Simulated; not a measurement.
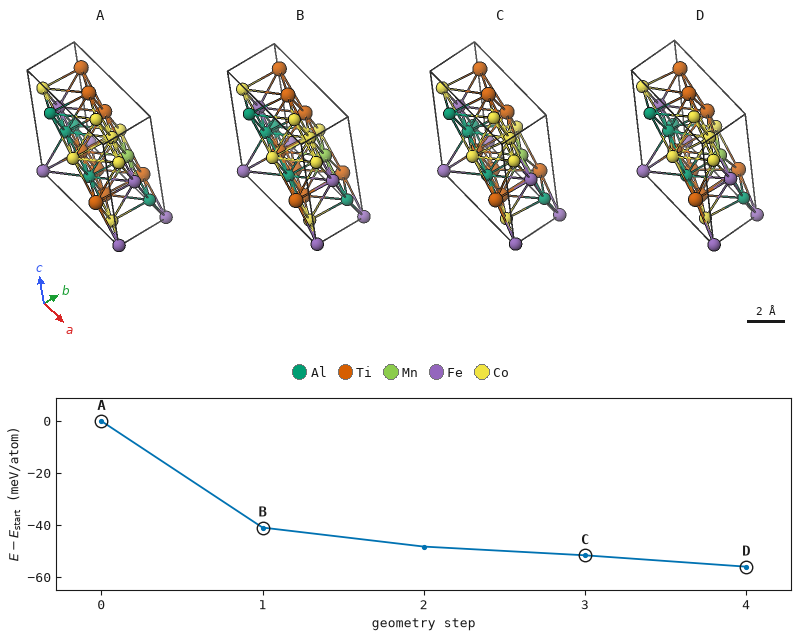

Frames of a relaxation of solid Ti5MnAl4Fe2Co4 (a generated structure, set up in P1) (coarse preliminary run), marked on the history of the run. The picture is a ball-and-stick view of the cell of the calculation, seen slightly off an axis.

Case: elements placed on the fcc lattice at random.

Level of theory: DFT r2SCAN, scalar-relativistic, plane waves, PAW.

The input:
```yaml
crystal:
  lattice:
    - [-3.86474918, 3.86474918, -3.86474918]
    - [3.86474918, 3.86474918, 3.86474918]
    - [3.86474918, -3.86474918, -3.86474918]
  atoms:
    - { symbol: Al, position: [0.2469205695, 0.0095169035, 0.755127733] }
    - { symbol: Al, position: [0.2477065596, 0.2525405862, 0.5032152094] }
    - { symbol: Al, position: [0.5049684768, 0.2555290136, 0.2511534415] }
    - { symbol: Al, position: [0.9951871555, 0.7441816212, 0.246355551] }
    - { symbol: Ti, position: [0.5040984224, 0.7520372566, 0.7538685489] }
    - { symbol: Ti, position: [0.7494613551, 0.999046269, 0.2475871932] }
    - { symbol: Ti, position: [0.24567011, 0.4944541262, 0.2439533629] }
    - { symbol: Ti, position: [0.4995023342, 0.5035571222, 0.0031234126] }
    - { symbol: Ti, position: [0.2482852342, 0.7468724739, 0.9991143504] }
    - { symbol: Mn, position: [0.7510202176, 0.752613739, 0.4964687447], spin: -4.0 }
    - { symbol: Fe, position: [0.0009751728, 0.4980276379, 0.4989613405], spin: 4.0 }
    - { symbol: Fe, position: [0.00097741, 0.0051909914, 0.0076502477], spin: 4.0 }
    - { symbol: Co, position: [0.9972386333, 0.2535210167, 0.7504910524], spin: 3.0 }
    - { symbol: Co, position: [0.5019372997, 0.9977898667, 0.5007032582], spin: 3.0 }
    - { symbol: Co, position: [0.7531904905, 0.5006212345, 0.751089839], spin: 3.0 }
    - { symbol: Co, position: [0.7508101468, 0.2520527173, 0.9960944413], spin: 3.0 }
  symmetry: { detect: false }
basis:
  ecutwfc: 500
kpoints:
  mp_grid: { grid: [3, 3, 3], shift: [0.0, 0.0, 0.0] }
hamiltonian:
  xc: r2scan
scf:
  occupations: { method: gaussian, width: 0.1 }
  lower_state_search: "off"
output:
  forces: true
  stress: true
  eigenvalues: true
  populations: true
magnetization:
  spin_polarized: true
relax:
  adjacent_minimum: "off"
  f_tol: 0.04
  max_steps: 50
  cell: { stress_tol: 0.3 }
```

Launched with:
```bash
dft run input.yaml --threads 4 --pin off --max-ram 9216MiB --backend cpu --events-out ev --progress --plain --runs-dir out
```

What happens along the run?

Answer. The run was cut off at its time limit before the relaxation converged, so the last structure is only a point on the way. After 4 geometry steps the energy has fallen by 55.9 meV per atom. Largest force component: 1.1 eV/Å at the start, 0.23 eV/Å at the end. Pressure: −3.71 GPa at the start and 0.21 GPa at the end. The atom that moves furthest relative to the cell is Ti5 (0.34 Å along [2 3 0]). By element the largest moves are Ti 0.34 Å, Co 0.22 Å, Al 0.17 Å, Fe 0.16 Å, Mn 0.15 Å. The drawn cell changes as follows: a 6.694 → 6.558 Å (−2.0 %), b 6.694 → 6.654 Å (−0.6 %), c 6.694 → 6.646 Å (−0.7 %), α 109.5° → 107.9°, β 109.5° → 107.4°, γ 109.5° → 114.0°; the volume changes by −4.7 %. Some distances before and after: Ti5–Co16 2.733 → 2.413 Å, Fe12–Co16 2.717 → 2.997 Å, Al1–Fe11 2.796 → 2.538 Å, Ti5–Co15 2.736 → 2.988 Å. The space group stays P1 (No. 1). From step 0 to 1: Ti5 moves most (0.13 Å), volume −3.6 %, energy −40.9 meV per atom. From step 1 to 3: Ti5 moves most (0.17 Å), volume −0.8 %, energy −10.7 meV per atom. From step 3 to 4: Fe12 moves most (0.07 Å), volume −0.4 %, energy −4.4 meV per atom.

Timing: the r2SCAN cell relaxation behind this (16 atoms in its input) was stopped at its time limit after 12 min of wall time on 4 threads of Arm Neoverse V2, with a peak memory of 2.1 GiB. The host was shared with other jobs. The program was a development build.
